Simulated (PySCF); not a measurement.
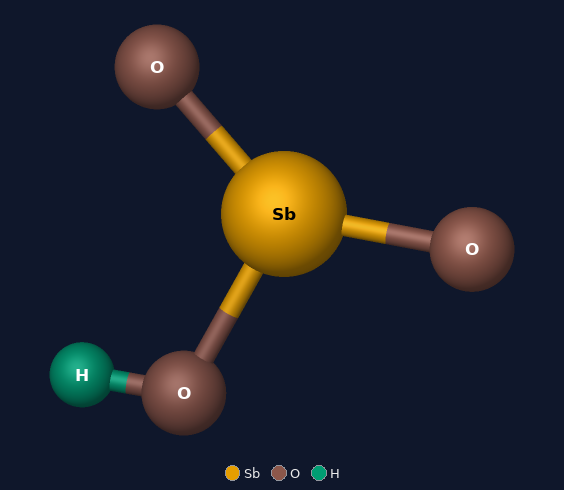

Rendered structure (ball-and-stick style). Every bond is drawn as one stick, whatever its order.

Computed geometry: PBE0/def2-TZVP with core potentials optimisation.

> Which formula does it have?

HO3Sb, 5 atoms: 1 hydrogen, 3 oxygen and 1 antimony.

> How many sets of symmetry-equivalent atoms are there?

5: 1 Sb, 1 O, 1 O, 1 O, 1 H.

> Which point group does it belong to?

Cs.

> How many bonds of each kind are drawn?

3 O–Sb, 1 O–H. Sticks follow a distance rule.

More results for the same structure follow; atom numbers are the same in all pictures, views and colours differ.

### Shape

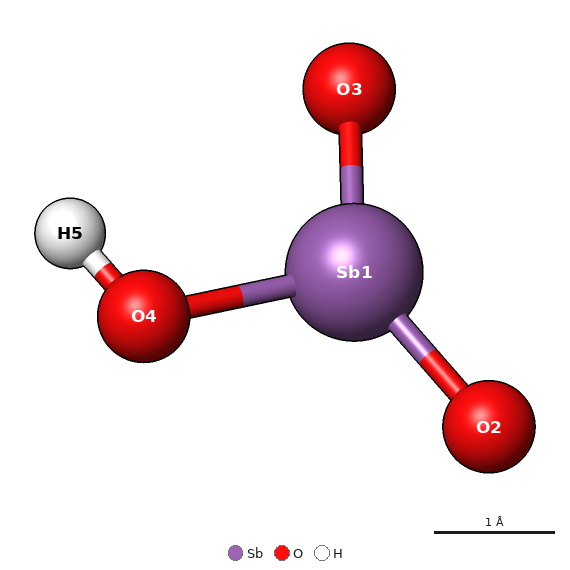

Atoms carry their numbers in the input.

Give these bond angles: O2–Sb1–O3, O2–Sb1–O4, O3–Sb1–O4, Sb1–O4–H5.

```
    angle  degrees
O2–Sb1–O3    141.2
O2–Sb1–O4    109.7
O3–Sb1–O4    109.1
Sb1–O4–H5    110.2
```

### Vibrations

Harmonic vibrations computed with RKS-based PBE0, Sb def2-TZVP with ECP28, O def2-TZVP, H def2-TZVP; scalar-relativistic core potentials; density fitting (PySCF 2.14.0) at a stationary point of the same level.

> How many vibrational modes are there, and where do they lie?

9 modes: 169, 208, 210, 424, 664, 843, 903, 928, 3822 cm⁻¹.

### Bond orders

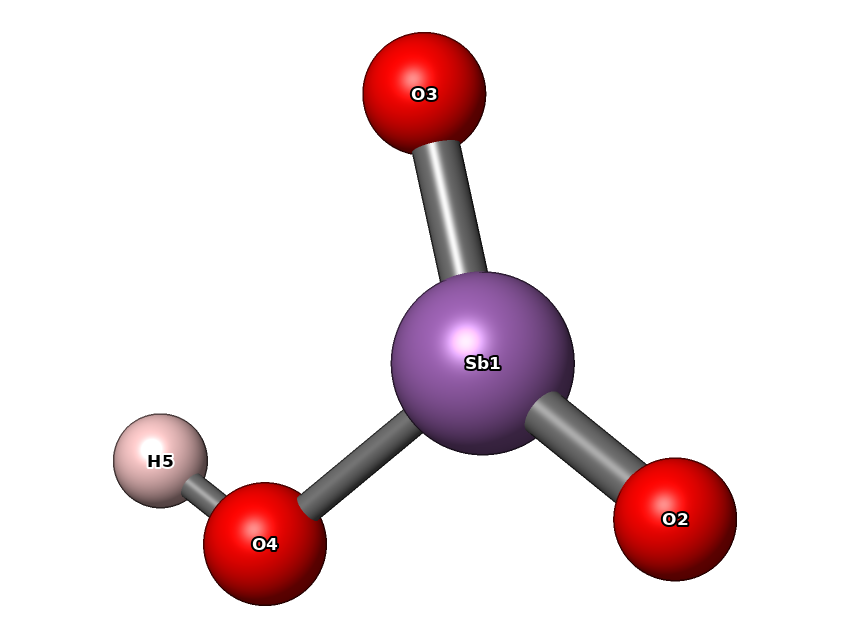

The thickness of each stick grows with its Mayer bond order. Level of theory: PBE0/def2-TZVP, core potentials on Sb (PySCF 2.14.0).

> Which bond has the lowest Mayer bond order?

O4–H5, 0.86, at 0.966 Å.

List the Mayer bond orders of Sb1–O2, Sb1–O3, Sb1–O4, O4–H5.

```json
{"bond": "Sb1–O2", "Mayer order": "1.77", "length (Å)": "1.789"}
{"bond": "Sb1–O3", "Mayer order": "1.74", "length (Å)": "1.794"}
{"bond": "Sb1–O4", "Mayer order": "0.98", "length (Å)": "1.922"}
{"bond": "O4–H5", "Mayer order": "0.86", "length (Å)": "0.966"}
```

### Charges

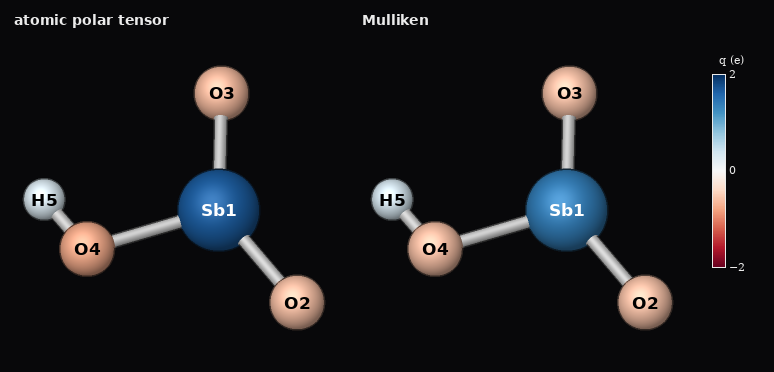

Atomic charges of one calculation by 2 schemes, on one colour scale. Method: PBE0/def2-TZVP, core potentials on Sb (PySCF 2.14.0).

> On which atom do the schemes disagree most?

On Sb1 (from 1.39 to 1.67 e).

List the charges (e), one line for each set of equivalent atoms.

```tsv
atom	atomic polar tensor	Mulliken
Sb1	1.67	1.39
O2	−0.59	−0.57
O3	−0.62	−0.57
O4	−0.73	−0.59
H5	0.28	0.34
```

### Dipole moment

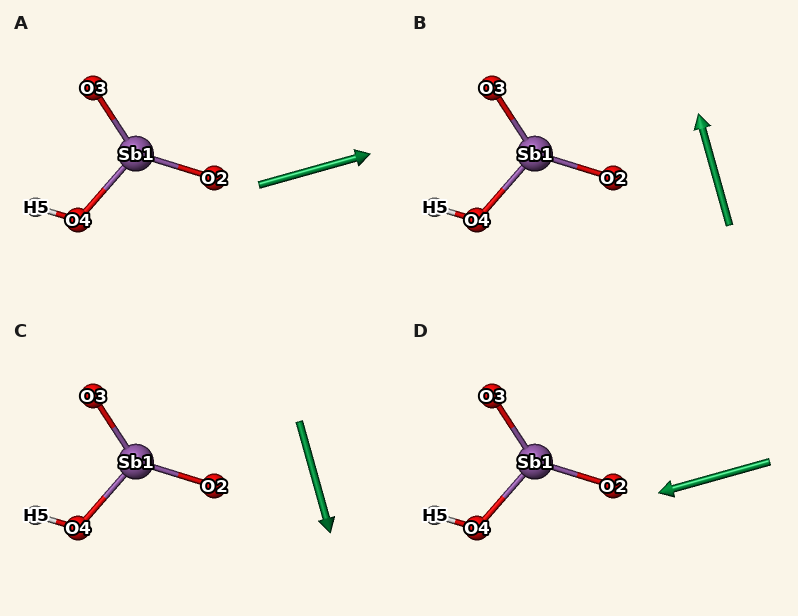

The same molecule four times, each with an arrow. Method: RKS-based PBE0, Sb def2-TZVP with ECP28, O def2-TZVP, H def2-TZVP; scalar-relativistic core potentials; density fitting (PySCF 2.14.0).

> Which arrow points along the dipole moment, from the negative to the positive end?

D. The dipole moment is 2.20 D; it points from the side of O2 to the side of H5 (the outermost atoms at the two ends).

Mulliken values depend strongly on the basis set and can even reverse the polarity of a bond.

Run time: the PySCF run behind this (5 atoms in its input) took 3.2 min on 8 threads (processor not recorded).
